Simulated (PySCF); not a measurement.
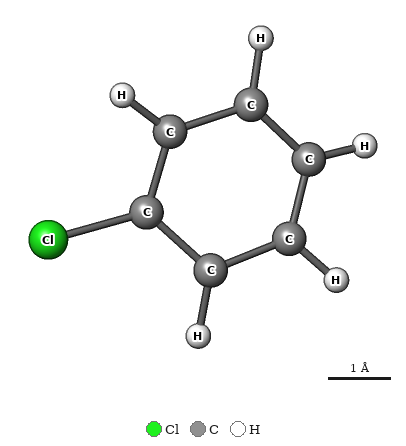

Figure 1. The structure as given in the input (ball-and-stick view, seen at a tilt). Bond lengths as drawn: C–C 1.33 to 1.45 Å, C–Cl 1.74 Å and C–H 1.04 to 1.13 Å.

## NMR shielding calculation, with input and output: C₆H₅Cl

System: C₆H₅Cl.
Method: GIAO KT2/pcSseg-1 NMR shielding, non-relativistic, gas phase (PySCF 2.14.0).

The geometry comes from this level: GFN2-xTB, MD frame at 5509.5 fs, 450 K. Figures and captions count atoms from 1; the log counts them from 0 in places.

Output
```
coarse grid: 11240 points
cycle   1  E = -699.3026288428  dE =  9.268e-01  |g| = 4.450e-01  |ddm| = 3.531e+00
cycle   2  E = -699.2171513002  dE =  8.548e-02  |g| = 6.988e-01  |ddm| = 1.126e+00
cycle   3  E = -699.3401820159  dE = -1.230e-01  |g| = 2.182e-01  |ddm| = 9.020e-01
cycle   4  E = -699.3547710987  dE = -1.459e-02  |g| = 4.379e-02  |ddm| = 2.863e-01
cycle   5  E = -699.3551942972  dE = -4.232e-04  |g| = 1.912e-02  |ddm| = 8.683e-02
cycle   6  E = -699.3552852583  dE = -9.096e-05  |g| = 5.238e-03  |ddm| = 2.645e-02
cycle   7  E = -699.3552898815  dE = -4.623e-06  |g| = 3.211e-03  |ddm| = 8.523e-03
cycle   8  E = -699.3552929359  dE = -3.054e-06  |g| = 5.405e-04  |ddm| = 3.813e-03
final grid: 105856 points
cycle   9  E = -699.3636973843  dE = -1.828e-04  |g| = 2.135e-02  |ddm| = 8.845e-02
cycle  10  E = -699.3635389517  dE =  1.584e-04  |g| = 3.061e-02  |ddm| = 6.311e-02
cycle  11  E = -699.3637776536  dE = -2.387e-04  |g| = 4.902e-03  |ddm| = 5.192e-02
cycle  12  E = -699.3637816870  dE = -4.033e-06  |g| = 2.881e-03  |ddm| = 9.003e-03
cycle  13  E = -699.3637842974  dE = -2.610e-06  |g| = 2.472e-04  |ddm| = 3.424e-03
cycle  14  E = -699.3637843107  dE = -1.330e-08  |g| = 1.212e-04  |ddm| = 3.444e-04
cycle  15  E = -699.3637843145  dE = -3.767e-09  |g| = 3.025e-05  |ddm| = 1.344e-04
cycle  16  E = -699.3637843147  dE = -1.819e-10  |g| = 1.836e-05  |ddm| = 5.227e-05
```

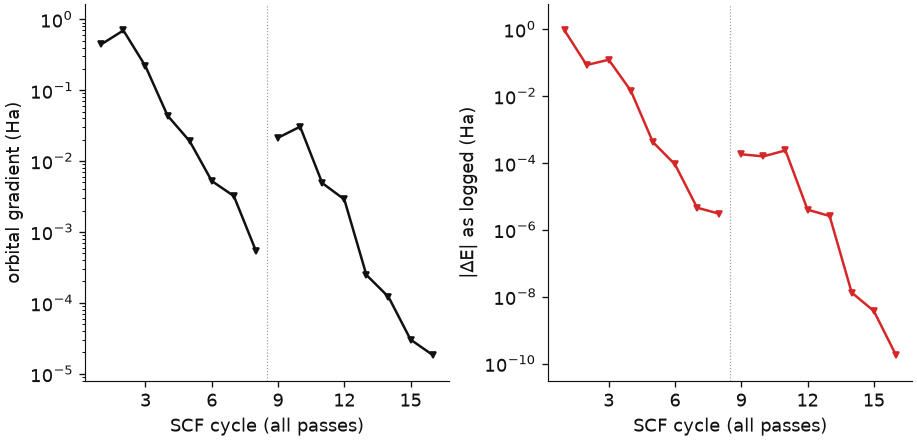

Figure 2. Convergence of the self-consistent field: orbital gradient and size of the energy change against the SCF cycle. The dotted line marks the change from a coarse to the final integration grid. The first 8 cycles use a coarse grid, the final grid takes over at cycle 9, and the field converges after 16 cycles in all.

```
converged SCF energy = -699.3637843147

GIAO shielding tensors (ppm)
atom      isotropic    diamagn.    paramagn.     s11        s22        s33       span
  0 Cl     677.287    1147.639    -470.352    501.135    553.492    977.233    476.098
  1 C       37.908     261.933    -224.025    -57.083     55.336    115.471    172.554
  2 C       53.123     246.847    -193.723    -38.491     43.816    154.046    192.537
  3 C       55.795     260.551    -204.755    -54.176     53.085    168.477    222.653
  4 C       71.211     250.119    -178.909    -29.806     59.791    183.647    213.453
  5 C       59.080     249.826    -190.746    -28.755     38.297    167.696    196.451
  6 C       45.844     253.002    -207.158    -53.864     50.571    140.825    194.689
  7 H       23.643      27.381      -3.738     19.999     23.751     27.179      7.180
  8 H       24.942      34.278      -9.336     21.907     24.750     28.169      6.263
  9 H       24.911      32.167      -7.256     21.836     25.281     27.617      5.781
 10 H       24.145      28.998      -4.853     20.582     24.912     26.943      6.361
 11 H       23.457      30.375      -6.917     19.878     21.464     29.029      9.150
```

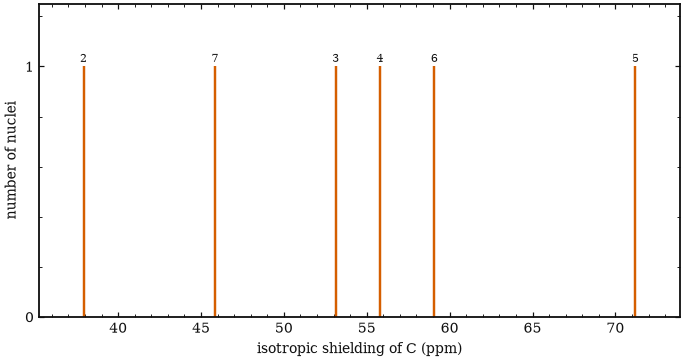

Figure 3. Isotropic shieldings of the carbon nuclei in this fixed geometry, labelled by atom number; shielding grows to the right, so chemical shift grows to the left. The least shielded is C2 (37.9 ppm), the most shielded C5 (71.2 ppm).

This output came from the following input.

Input
```
{"job": {"kind": "nmr", "xc": "KT2", "basis": "pcSseg-1", "pop": false}, "charge": 0, "multiplicity": 1}
Cl     3.395054     0.419637    -3.261026
C      1.772531    -0.112684    -2.949634
C      0.660951     0.771600    -2.761689
C     -0.634425     0.187771    -2.515765
C     -0.794050    -1.098275    -2.224578
C      0.330682    -1.913695    -2.167820
C      1.655026    -1.407073    -2.446260
H      0.619037     1.812279    -3.192721
H     -1.445459     0.816108    -2.366691
H     -1.797262    -1.382851    -2.195840
H      0.298790    -2.987227    -1.959130
H      2.605107    -1.932740    -2.349142
```

The first line tells a small driver script what to run in PySCF; the rest is the geometry in Å.

Launched with:
```bash
OMP_NUM_THREADS=1 python <driver script> task.json out
```

Summary

```json
{"quantity": "outcome", "value": "converged"}
{"quantity": "total energy", "value": "−699.363784 hartree"}
{"quantity": "HOMO", "value": "−6.28 eV"}
{"quantity": "LUMO", "value": "−1.85 eV"}
{"quantity": "dipole moment", "value": "1.68 D"}
{"quantity": "isotropic shielding, Cl", "value": "677.3 ppm"}
{"quantity": "isotropic shielding, C", "value": "37.9 to 71.2 ppm"}
{"quantity": "isotropic shielding, H", "value": "23.5 to 24.9 ppm"}
{"quantity": "hardware", "value": "1 CPU thread, shared host"}
{"quantity": "wall time", "value": "22 s"}
{"quantity": "peak memory", "value": "0.53 GiB"}
```

Hardware used: one thread of Arm Neoverse V1. The machine was shared with other jobs.
